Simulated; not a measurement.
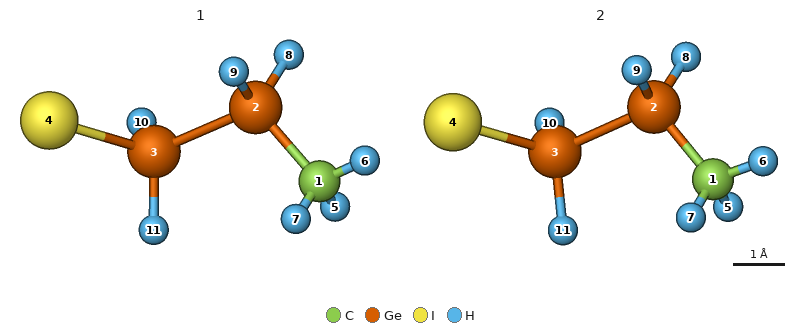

Two geometries of CH₇Ge₂I, drawn at one scale. One is the start of a relaxation, the other its converged end. Style: ball-and-stick. Shown at a tilt.

Computed with RKS PBE/def2-SVP. Settings: no spin polarisation; force threshold 0.015 eV/Å; at most 40 steps.

> Which of the two is the end point?

Structure 1 is the relaxed one. The run was meant to prepare an end point of a later path (torsion) calculation, from a guessed geometry; whether the relaxed structure still is that end point isn't judged here. The energy falls by 6.51 kcal/mol in 6 geometry steps. The largest force component goes from 2.2 to 0.0081 eV/Å. The atom that moves furthest after the best rigid fit is H11 (0.19 Å). Largest moves by element: H 0.19 Å, C 0.14 Å, I 0.08 Å, Ge 0.07 Å. Among the contacts that change: Ge3–I4 2.462 → 2.561 Å, C1–Ge2 1.884 → 1.973 Å, Ge2–Ge3 2.385 → 2.457 Å, Ge2–H8 1.505 → 1.555 Å. Bond angles that change, for instance: Ge2–Ge3–H10 108.5° → 114.0°, I4–Ge3–H11 110.7° → 105.6°, Ge2–Ge3–H11 108.3° → 112.6°.

Time and hardware: the PBE/def2-SVP relaxation behind this (11 atoms in its input) took 27 s (wall time) on 2 threads of Arm Neoverse V1, with a peak memory of 0.21 GiB. The host was shared, so the time is rough. The program was a development build.
